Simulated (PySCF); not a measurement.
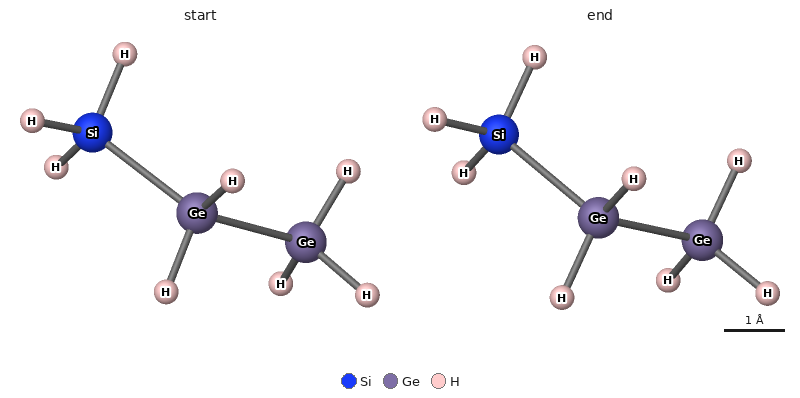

The structure of Ge2SiH8 before (left) and after (right) a relaxation, at one scale.

The picture is a ball-and-stick view, seen from a free direction.

The start comes from GFN2-xTB. Its atoms were then displaced at random by about 0.01 Å.

Theory: PySCF, PBE0-D3(BJ)/def2-SVP geometry optimisation, gas phase. 

Question: Describe what moved and what it gained.

Answer: The energy falls by 4.54 kcal/mol in 6 geometry steps. The atom that moves furthest after the best rigid fit is an H atom (0.24 Å). Largest moves by element: H 0.24 Å, Ge 0.16 Å, Si 0.12 Å. Among the contacts that change: Ge–H 1.483 → 1.541 Å, H–Si 1.462 → 1.495 Å, Ge–H 1.514 → 1.543 Å, Ge–Si 2.353 → 2.381 Å. Among the angles between lasting bonds that change: Si–Ge–Ge 120.5° → 110.4°, H–Ge–H 100.2° → 108.0°, H–Ge–H 103.5° → 108.5°.

Time and hardware: the PBE0-D3(BJ)/def2-SVP geometry optimisation behind this (11 atoms in its input) took 81 s of wall time on one thread of Arm Neoverse N1, with a peak memory of 0.51 GiB. The host was shared with other jobs.
